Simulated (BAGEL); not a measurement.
# CH6GaP (SMILES [CH3][GaH][PH2]): HF/3-21G (density fitting with qzvpp-jkfit)

Aim: the vertical ionisation energy of CH6GaP at HF/3-21G (density fitting with qzvpp-jkfit), from 2 runs. 

The results are computed with BAGEL 1.2.2.

2 further runs of the same task are left out: 2 that didn't finish. Runs told in other sessions of the task aren't counted.

## (1) The molecule

The species is CH6GaP (9 atoms), meant as a singlet with charge 0. As SMILES, `[CH3][GaH][PH2]`. Geometry: a GFN2-xTB relaxation, a rough one for these elements and not checked as a minimum. This is one conformer, not always the lowest.

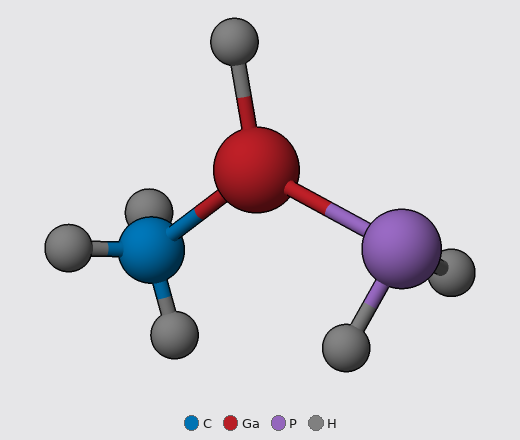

The structure, seen from a chosen angle (carbon blue, gallium red, phosphorus purple, hydrogen grey).

## (2) The energy at HF/3-21G (density fitting with qzvpp-jkfit)

Input file input.json:

```json
{ "bagel": [

{
  "title": "molecule",
  "basis": "3-21g",
  "df_basis": "qzvpp-jkfit",
  "angstrom": "true",
  "geometry": [
    { "atom": "C", "xyz": [   -0.829830,    1.065430,   -0.632750 ] },
    { "atom": "Ga", "xyz": [    0.794930,   -0.157000,   -0.395180 ] },
    { "atom": "P", "xyz": [    1.168760,   -1.608600,    1.416820 ] },
    { "atom": "H", "xyz": [   -0.537040,    2.119220,   -0.613300 ] },
    { "atom": "H", "xyz": [   -1.322170,    0.884280,   -1.592760 ] },
    { "atom": "H", "xyz": [   -1.566390,    0.906940,    0.161520 ] },
    { "atom": "H", "xyz": [    1.870320,   -0.085030,   -1.588300 ] },
    { "atom": "H", "xyz": [    0.044620,   -2.349870,    1.026650 ] },
    { "atom": "H", "xyz": [    0.376800,   -0.775370,    2.217310 ] }
  ]
},
{
  "title": "hf",
  "charge": 0
},
{
  "title": "print",
  "file": "orbitals.molden",
  "orbitals": "true"
}

]}
```

Command:

```
BAGEL_NUM_THREADS=1 BAGEL input.json > input.out
```

The program printed:

```text
* using 1 threads per process

  ===============================================================
  ===============================================================

  *** Geometry ***

  { "atom" : "C", "xyz" : [     -1.568151,      2.013371,     -1.195724 ] },
  { "atom" : "Ga", "xyz" : [      1.502200,     -0.296687,     -0.746782 ] },
  { "atom" : "P", "xyz" : [      2.208636,     -3.039813,      2.677402 ] },
  { "atom" : "H", "xyz" : [     -1.014859,      4.004745,     -1.158969 ] },
  { "atom" : "H", "xyz" : [     -2.498539,      1.671047,     -3.009880 ] },
  { "atom" : "H", "xyz" : [     -2.960048,      1.713868,      0.305229 ] },
  { "atom" : "H", "xyz" : [      3.534393,     -0.160683,     -3.001452 ] },
  { "atom" : "H", "xyz" : [      0.084320,     -4.440611,      1.940087 ] },
  { "atom" : "H", "xyz" : [      0.712049,     -1.465237,      4.190109 ] },

  Number of auxiliary basis functions:      577

  Since a DF basis is specified, we compute 2- and 3-index integrals:
    o Being stored without compression. Storage requirement is 0.014 GB

  Number of basis functions:       56
  Number of electrons      :       58

    * METHOD: MOLECULE                             0.29

  *** RHF ***

  === Nuclear Repulsion ===
   238.9285342440

      * DIIS with orbital gradients will be used.

  === RHF iteration (3-21g) ===
      0      -2293.88582078          0.01492957           0.07
      1      -2293.94769020          0.00539232           0.07
      2      -2293.95629830          0.00117189           0.07
      3      -2293.95711884          0.00018691           0.07
      4      -2293.95715670          0.00006013           0.07
      5      -2293.95716109          0.00001457           0.06
      6      -2293.95716134          0.00000309           0.06
      7      -2293.95716135          0.00000048           0.06
      8      -2293.95716135          0.00000014           0.06
      9      -2293.95716135          0.00000006           0.06
     10      -2293.95716135          0.00000001           0.07
     11      -2293.95716135          0.00000000           0.07
    * SCF iteration converged.

    * Permanent dipole moment:
           (    0.599337,    -0.419698,     0.241936) a.u.

    * METHOD: HF                                   0.97

    * METHOD: PRINT                                0.01

  ===============================================================
```

Run time: 1.4 s. Hardware: 1 thread of Arm Neoverse V1, shared host; peak memory 0.11 GiB.

## (3) The doublet cation

Input file job.json:

```json
{ "bagel" : [

{
  "title" : "molecule",
  "basis" : "3-21g",
  "df_basis" : "qzvpp-jkfit",
  "angstrom" : true,
  "geometry" : [
    { "atom" : "C", "xyz" : [      -0.829830,       1.065430,      -0.632750 ] },
    { "atom" : "Ga", "xyz" : [       0.794930,      -0.157000,      -0.395180 ] },
    { "atom" : "P", "xyz" : [       1.168760,      -1.608600,       1.416820 ] },
    { "atom" : "H", "xyz" : [      -0.537040,       2.119220,      -0.613300 ] },
    { "atom" : "H", "xyz" : [      -1.322170,       0.884280,      -1.592760 ] },
    { "atom" : "H", "xyz" : [      -1.566390,       0.906940,       0.161520 ] },
    { "atom" : "H", "xyz" : [       1.870320,      -0.085030,      -1.588300 ] },
    { "atom" : "H", "xyz" : [       0.044620,      -2.349870,       1.026650 ] },
    { "atom" : "H", "xyz" : [       0.376800,      -0.775370,       2.217310 ] }
  ]
},

{
  "title" : "uhf",
  "charge" : 1,
  "nopen" : 1
},

{
  "title" : "print",
  "file" : "orbitals.molden",
  "orbitals" : true
}

]}
```

Command:

```
BAGEL_NUM_THREADS=1 BAGEL job.json > job.out
```

The program printed:

```text
* using 1 threads per process

  ===============================================================
  ===============================================================

  *** Geometry ***

  { "atom" : "C", "xyz" : [     -1.568151,      2.013371,     -1.195724 ] },
  { "atom" : "Ga", "xyz" : [      1.502200,     -0.296687,     -0.746782 ] },
  { "atom" : "P", "xyz" : [      2.208636,     -3.039813,      2.677402 ] },
  { "atom" : "H", "xyz" : [     -1.014859,      4.004745,     -1.158969 ] },
  { "atom" : "H", "xyz" : [     -2.498539,      1.671047,     -3.009880 ] },
  { "atom" : "H", "xyz" : [     -2.960048,      1.713868,      0.305229 ] },
  { "atom" : "H", "xyz" : [      3.534393,     -0.160683,     -3.001452 ] },
  { "atom" : "H", "xyz" : [      0.084320,     -4.440611,      1.940087 ] },
  { "atom" : "H", "xyz" : [      0.712049,     -1.465237,      4.190109 ] },

  Number of auxiliary basis functions:      577

  Since a DF basis is specified, we compute 2- and 3-index integrals:
    o Being stored without compression. Storage requirement is 0.014 GB

  Number of basis functions:       56
  Number of electrons      :       58

    * METHOD: MOLECULE                             0.29

  *** Open-shell HF ***

  === Nuclear Repulsion ===
   238.9285342440

      * DIIS with orbital gradients will be used.

  === UHF iteration (3-21g) ===
      0      -2293.55143173          0.02842765           0.13
      1      -2293.62767042          0.01225841           0.13
      2      -2293.64026247          0.00634128           0.13
      3      -2293.64395363          0.00159290           0.12
      4      -2293.64583574          0.00089149           0.13
      5      -2293.64695317          0.00053900           0.12
      6      -2293.64748783          0.00025687           0.13
      7      -2293.64760603          0.00009226           0.12
      8      -2293.64761948          0.00002194           0.12
      9      -2293.64762075          0.00001485           0.13
     10      -2293.64762150          0.00001235           0.13
     11      -2293.64762203          0.00000868           0.13
     12      -2293.64762239          0.00000404           0.13
     13      -2293.64762245          0.00000140           0.13
     14      -2293.64762247          0.00000085           0.12
     15      -2293.64762248          0.00000047           0.13
     16      -2293.64762248          0.00000027           0.13
     17      -2293.64762248          0.00000015           0.12
     18      -2293.64762248          0.00000008           0.13
     19      -2293.64762248          0.00000005           0.13
     20      -2293.64762248          0.00000003           0.13
     21      -2293.64762248          0.00000001           0.13
     22      -2293.64762248          0.00000000           0.13
    * SCF iteration converged.

    * S^2 (UHF) is 0.7814

    * Permanent dipole moment:
           (    0.208793,     0.752203,    -1.159768) a.u.

    * METHOD: UHF                                  3.11

    * METHOD: PRINT                                0.01

  ===============================================================
```

Run time: 3.6 s. Hardware: 1 thread of Arm Neoverse V1, shared host; peak memory 0.11 GiB.

## (4) Summary of results

At HF/3-21G (density fitting with qzvpp-jkfit):

```
                                          quantity           value
                      singlet CH6GaP: total energy  -2293.95716 Eh
                     singlet CH6GaP: dipole moment          1.96 D
                       singlet CH6GaP: HOMO energy        -9.48 eV
                       singlet CH6GaP: LUMO energy         1.18 eV
                     singlet CH6GaP: HOMO–LUMO gap        10.66 eV
                      doublet cation: total energy  -2293.64762 Eh
                              doublet cation: ⟨S²⟩           0.781
vertical ionisation energy (to the doublet cation)        8.423 eV
```

The vertical ionisation energy comes to 8.42 eV (194 kcal/mol). The negative HOMO energy of the first species, 9.48 eV, lies 1.06 eV above that difference.
